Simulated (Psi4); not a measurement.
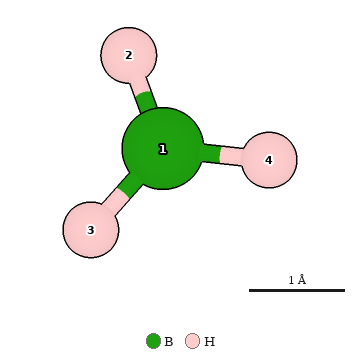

*The structure (ball-and-stick view, seen at a tilt; atoms are numbered from 1 in the order of the input).*

Bond lengths as drawn: B–H 1.16 Å.

**Property calculation of BH3**

The run: property calculation of BH3. Method and program: BP86/def2-TZVP, RKS (Psi4 1.11).

The geometry comes from this level: GFN2-xTB.

The input (calc.dat)
```
memory 1.6 GB

molecule system {
  0 1
  B      0.000060     0.000030    -0.001400
  H      1.163870    -0.030320     0.015280
  H     -0.555340     1.023410    -0.018650
  H     -0.608600    -0.993120     0.004770
  symmetry c1
}

set {
  basis                def2-TZVP
  puream               true
  scf_type             pk
  dft_radial_points    15
  dft_spherical_points 26
}

result, w = energy("bp86", return_wfn=True)
oeprop(w, "DIPOLE", "QUADRUPOLE", "MULLIKEN_CHARGES", "LOWDIN_CHARGES")
print_variables()
```

Hardware: 1 thread of Intel Xeon (Sapphire Rapids), 16 GiB of memory available, shared host.

Launch command:
```bash
psi4 -i calc.dat -o calc.out -n 1
```

Log
```
Psi4 1.11 release

   => Loading Basis Set <=

    Name: DEF2-TZVP
    Role: ORBITAL
    Keyword: BASIS

         ---------------------------------------------------------
                                   SCF
                              RKS Reference
                        1 Threads,   1525 MiB Core
         ---------------------------------------------------------

  ==> Geometry <==

    Molecular point group: c1
    Full point group: C1

    Geometry (in Angstrom), charge = 0, multiplicity = 1:

       Center              X                  Y                   Z               Mass
    ------------   -----------------  -----------------  -----------------  -----------------
         B            0.000017954835     0.000008618321    -0.000402188305    11.009305360000
         H            1.163827954835    -0.030341381679     0.016277811695     1.007825032230
         H           -0.555382045165     1.023388618321    -0.017652188305     1.007825032230
         H           -0.608642045165    -0.993141381679     0.005767811695     1.007825032230

  Running in c1 symmetry.

  Rotational constants: A =      8.22544  B =      8.21934  C =      4.11121 [cm^-1]
  Rotational constants: A = 246592.53440  B = 246409.58481  C = 123251.00985 [MHz]
  Nuclear repulsion =    7.603081907704702

  Charge       = 0
  Multiplicity = 1
  Electrons    = 8
  Nalpha       = 4
  Nbeta        = 4

  ==> Algorithm <==

  SCF Algorithm Type is PK.
  DIIS enabled.
  MOM disabled.
  Fractional occupation disabled.
  Guess Type is SAD.
  Energy threshold   = 1.00e-06
  Density threshold  = 1.00e-06
  Integral threshold = 1.00e-12

  ==> Primary Basis <==

  Basis Set: DEF2-TZVP
    Blend: DEF2-TZVP
    Number of shells: 23
    Number of basis functions: 49
    Number of Cartesian functions: 54
    Spherical Harmonics?: true
    Max angular momentum: 3

  ==> DFT Potential <==

   => LibXC <=

    Version 7.1.2

   => Composite Functional: BP86 <=

    BP86 GGA Exchange-Correlation Functional

    Deriv               =              1
    GGA                 =           TRUE
    Meta                =          FALSE

    Exchange Hybrid     =          FALSE
    MP2 Hybrid          =          FALSE

   => Exchange Functionals <=

    1.0000     XC_GGA_X_B88

   => Correlation Functionals <=

    1.0000     XC_GGA_C_P86

   => LibXC Density Thresholds  <==

    XC_GGA_C_P86:  1.00E-15
    XC_GGA_X_B88:  1.00E-15

   => Molecular Quadrature <=

    Radial Scheme          =       TREUTLER
    Pruning Scheme         =           NONE
    Nuclear Scheme         =       TREUTLER

    Blocking Scheme        =         OCTREE
    BS radius alpha        =              1
    Pruning alpha          =              1
    Radial Points          =             15
    Spherical Points       =             26
    Total Points           =           1542
    Total Blocks           =             21
    Max Points             =            159
    Max Functions          =             49
    Weights Tolerance      =       1.00E-15

  ==> Integral Setup <==

  Using in-core PK algorithm.
   Calculation information:
      Number of atoms:                   4
      Number of AO shells:              23
      Number of primitives:             38
      Number of atomic orbitals:        54
      Number of basis functions:        49

      Integral cutoff                 1.00e-12
      Number of threads:                 1

  Performing in-core PK
  Using 1501850 doubles for integral storage.
  We computed 38226 shell quartets total.
  Whereas there are 38226 unique shell quartets.

  ==> DiskJK: Disk-Based J/K Matrices <==

    J tasked:                  Yes
    K tasked:                   No
    wK tasked:                  No
    Memory [MiB]:             1142
    Schwarz Cutoff:          1E-12

  Cached 100.0% of DFT collocation blocks in 0.002 [GiB].

  Minimum eigenvalue in the overlap matrix is 8.5607824076E-03.
  Reciprocal condition number of the overlap matrix is 1.4914035831E-03.
    Using symmetric orthogonalization.

  ==> Pre-Iterations <==

  SCF Guess: Superposition of Atomic Densities via on-the-fly atomic UHF (no occupation information).

   -------------------------
    Irrep   Nso     Nmo
   -------------------------
     A         49      49
   -------------------------
    Total      49      49
   -------------------------

  ==> Iterations <==

                        Total Energy        Delta E     RMS |[F,P]|

   @RKS iter SAD:   -26.11477838085003   -2.61148e+01   0.00000e+00
   @RKS iter   1:   -26.50915621781908   -3.94378e-01   7.34737e-03 DIIS/ADIIS
   @RKS iter   2:   -26.53985106645868   -3.06948e-02   6.01264e-03 DIIS/ADIIS
   @RKS iter   3:   -26.60463894379997   -6.47879e-02   4.14269e-04 DIIS/ADIIS
   @RKS iter   4:   -26.60492686815379   -2.87924e-04   3.31573e-05 DIIS
   @RKS iter   5:   -26.60492877803145   -1.90988e-06   2.90568e-06 DIIS
   @RKS iter   6:   -26.60492878897409   -1.09426e-08   1.26585e-06 DIIS
   @RKS iter   7:   -26.60492879216034   -3.18624e-09   8.82490e-08 DIIS
  Energy and wave function converged.

  ==> Post-Iterations <==

   Electrons on quadrature grid:
      Ntotal   =    8.0182355258 ; deviation = 1.824e-02

    Orbital Energies [Eh]
    ---------------------

    Doubly Occupied:

       1A     -6.533000     2A     -0.472167     3A     -0.321838
       4A     -0.317281

    Virtual:

       5A     -0.111538     6A      0.059006     7A      0.091042
       8A      0.092052     9A      0.136252    10A      0.138424
      11A      0.138739    12A      0.147532    13A      0.330691
      14A      0.346553    15A      0.402076    16A      0.411666
      17A      0.444026    18A      0.569826    19A      0.666932
      20A      0.680946    21A      0.693354    22A      0.796657
      23A      0.833364    24A      0.867227    25A      1.290088
      26A      1.419208    27A      1.423963    28A      1.453613
      29A      1.631732    30A      1.633899    31A      1.685683
      32A      1.699234    33A      1.738674    34A      1.757262
      35A      1.876350    36A      1.884066    37A      2.033268
      38A      2.102060    39A      2.227613    40A      2.372479
      41A      2.404557    42A      2.717629    43A      2.728900
      44A      2.852567    45A      2.874597    46A      2.898646
      47A      2.988744    48A      3.281589    49A     14.276287

    Final Occupation by Irrep:
              A
    DOCC [     4 ]
    NA   [     4 ]
    NB   [     4 ]

  @RKS Final Energy:   -26.60492879216034

   => Energetics <=

    Nuclear Repulsion Energy =              7.6030819077047020
    One-Electron Energy =                 -49.4177791099869665
    Two-Electron Energy =                  20.3558418761772302
    DFT Exchange-Correlation Energy =      -5.1460734660553040
    Empirical Dispersion Energy =           0.0000000000000000
    VV10 Nonlocal Energy =                  0.0000000000000000
    Total Energy =                        -26.6049287921603366

Computation Completed

Properties will be evaluated at   0.000000,   0.000000,   0.000000 [a0]

Properties computed using the SCF density matrix

 Multipole Moments:

 ------------------------------------------------------------------------------------
     Multipole            Electronic (a.u.)      Nuclear  (a.u.)        Total (a.u.)
 ------------------------------------------------------------------------------------

 L = 1.  Multiply by 2.5417464519 to convert [e a0] to [Debye]
 Dipole X            :         -0.0198045           -0.0002010           -0.0200055
 Dipole Y            :          0.0215425           -0.0000965            0.0214461
 Dipole Z            :         -0.0064252            0.0045023           -0.0019229
 Magnitude           :                                                    0.0293914

 ------------------------------------------------------------------------------------

	total time  =          0 seconds =       0.00 minutes

Properties will be evaluated at   0.000000,   0.000000,   0.000000 [a0]
OEProp: No title given, name of density matrix used for the following properties is 'SCF density'

 Multipole Moments:

 ------------------------------------------------------------------------------------
     Multipole            Electronic (a.u.)      Nuclear  (a.u.)        Total (a.u.)
 ------------------------------------------------------------------------------------

 L = 1.  Multiply by 2.5417464519 to convert [e a0] to [Debye]
 Dipole X            :         -0.0198045           -0.0002010           -0.0200055
 Dipole Y            :          0.0215425           -0.0000965            0.0214461
 Dipole Z            :         -0.0064252            0.0045023           -0.0019229
 Magnitude           :                                                    0.0293914

 L = 2.  Multiply by 1.3450342976 to convert [e a0^2] to [Debye ang]
 Quadrupole XX       :        -14.1324960            7.2613670           -6.8711290
 Quadrupole XY       :          0.0253394            0.0027990            0.0281383
 Quadrupole XZ       :         -0.1099943            0.0901255           -0.0198688
 Quadrupole YY       :        -14.1989339            7.2655980           -6.9333359
 Quadrupole YZ       :          0.1064179           -0.0867312            0.0196867
 Quadrupole ZZ       :         -5.3056237            0.0021806           -5.3034430
 Traceless XX        :         -2.9201448            2.4183185           -0.5018264
 Traceless YY        :         -2.9865827            2.4225495           -0.5640333
 Traceless ZZ        :          5.9067275           -4.8408679            1.0658596

 ------------------------------------------------------------------------------------
  Mulliken Charges: (a.u.)
   Center  Symbol    Alpha    Beta     Spin     Total
       1     B     2.55893  2.55893  0.00000 -0.11786
       2     H     0.51809  0.51809  0.00000 -0.03617
       3     H     0.44855  0.44855  0.00000  0.10290
       4     H     0.47443  0.47443  0.00000  0.05114

   Total alpha =  4.00000, Total beta =  4.00000, Total charge = -0.00000

  Lowdin Charges: (a.u.)
   Center  Symbol    Alpha    Beta     Spin     Total
       1     B     2.54948  2.54948  0.00000 -0.09897
       2     H     0.48674  0.48674  0.00000  0.02652
       3     H     0.48090  0.48090  0.00000  0.03820
       4     H     0.48288  0.48288  0.00000  0.03424

  Total alpha =  4.00000, Total beta =  4.00000, Total charge = -0.00000

  Variable Map:
  ----------------------------------------------------------------------------
  "CURRENT ENERGY"              =>     -26.604928792160
  "CURRENT REFERENCE ENERGY"    =>     -26.604928792160
  "DD SOLVATION ENERGY"         =>       0.000000000000
  "DFT FUNCTIONAL TOTAL ENERGY" =>     -26.604928792160
  "DFT TOTAL ENERGY"            =>     -26.604928792160
  "DFT VV10 ENERGY"             =>       0.000000000000
  "DFT XC ENERGY"               =>      -5.146073466055
  "GRID ELECTRONS ALPHA"        =>       4.009117762880
  "GRID ELECTRONS BETA"         =>       4.009117762880
  "GRID ELECTRONS TOTAL"        =>       8.018235525761
  "NUCLEAR REPULSION ENERGY"    =>       7.603081907705
  "ONE-ELECTRON ENERGY"         =>     -49.417779109987
  "PCM POLARIZATION ENERGY"     =>       0.000000000000
  "PE ENERGY"                   =>       0.000000000000
  "SCF ITERATION ENERGY"        =>     -26.604928792160
  "SCF ITERATIONS"              =>       7.000000000000
  "SCF TOTAL ENERGY"            =>     -26.604928792160
  "TWO-ELECTRON ENERGY"         =>      20.355841876177
  "XC GRID RADIAL POINTS"       =>      15.000000000000
  "XC GRID SPHERICAL POINTS"    =>      26.000000000000
  "XC GRID TOTAL POINTS"        =>    1542.000000000000

  Array Variable Map:
  ----------------------------------------------------------------------------
  "CURRENT DIPOLE"              =>      -0.020005516808 ... -0.001922890247 1 by 3
  "DIPOLE"                      =>      -0.020005516808 ... -0.001922890247 1 by 3
  "QUADRUPOLE"                  =>      -6.871128997316 ... -5.303443015072 1 by 6
  "SCF DIPOLE"                  =>      -0.020005516808 ... -0.001922890247 1 by 3
  "SCF TOTAL ENERGIES"          =>     -26.114778380850 ... -26.604928792160 1 by 8

    Psi4 run time: 0:00:00.72
```

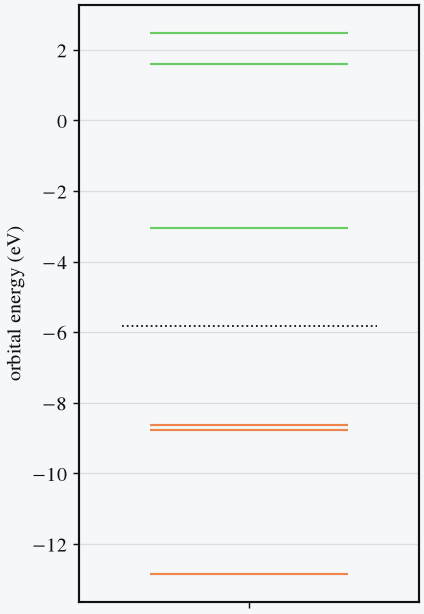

*Orbital energies near the frontier; the dotted line parts filled from empty levels, and levels within 0.02 eV of each other stand side by side.*

Highest filled −8.63 eV, lowest empty −3.04 eV, 5.59 eV apart.

Summary

```json
{"quantity": "outcome", "value": "converged"}
{"quantity": "total energy", "value": "−26.604929 hartree"}
{"quantity": "basis functions", "value": "49"}
{"quantity": "HOMO", "value": "−8.63 eV"}
{"quantity": "LUMO", "value": "−3.04 eV"}
{"quantity": "dipole moment", "value": "0.07 D"}
{"quantity": "wall time", "value": "1.8 s"}
{"quantity": "peak memory", "value": "0.2 GiB"}
```

Remarks

These settings are looser than, or depart from, a standard set-up, so the numbers are not reference values for this system.
